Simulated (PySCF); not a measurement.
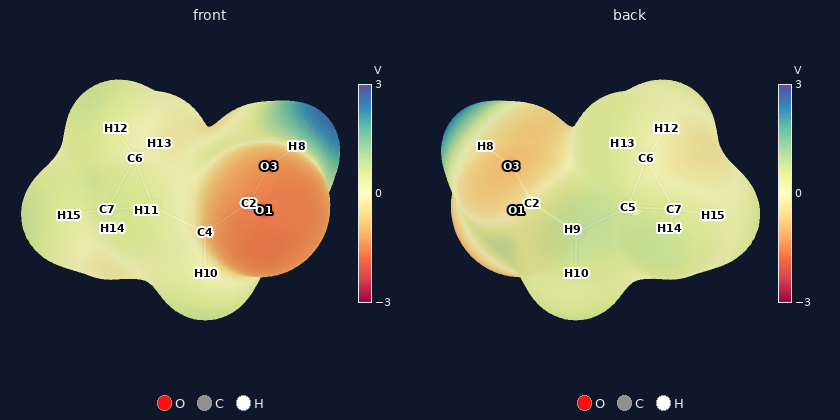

Figure. C₅H₈O₂ (cyclopropylacetic acid). The electrostatic potential painted on the density surface at 0.002 e/bohr³, seen from the front and from behind; the colour scale runs from red (negative) to blue (positive).

Geometry: GFN2-xTB.

All numbers below come from PySCF, PBE0/pcSseg-1, SCF density, gas phase, non-relativistic.

The calculation's input:

```
{"job": {"kind": "nmr", "xc": "PBE0", "basis": "pcSseg-1", "pop": false}, "charge": 0, "multiplicity": 1}
O      2.530378    -0.546904     1.042878
C      1.867226    -0.002291     0.202787
O      2.058131     1.276194    -0.147968
C      0.715328    -0.622457    -0.547899
C     -0.530741    -0.514931     0.312096
C     -1.303341     0.768502     0.330397
C     -1.875925    -0.441163    -0.343967
H      2.772123     1.670779     0.377454
H      0.570521    -0.089437    -1.486807
H      0.943244    -1.671713    -0.741832
H     -0.455577    -1.065789     1.241418
H     -1.738939     1.095406     1.261989
H     -0.950577     1.577612    -0.290766
H     -1.916308    -0.450686    -1.422399
H     -2.703200    -0.951165     0.124970
```

Launched as:

```sh
OMP_NUM_THREADS=1 python ens_run.py task.json out
```

Where is the surface potential most negative and most positive?

The most negative region (about −1.7 V, or −39 kcal/mol for a unit charge) lies over O1, the most positive (about +2.6 V, or +60 kcal/mol for a unit charge) over H8. O1 is a likely acceptor of a hydrogen bond.

What dipole moment does the calculation give?

Its dipole moment is 1.80 D.

Timing: the PBE0/pcSseg-1 NMR shielding run behind this (15 atoms in its input) took 21 s on one thread of Arm Neoverse V1, with a peak memory of 0.72 GiB. The host was shared with other jobs, which can slow a run.
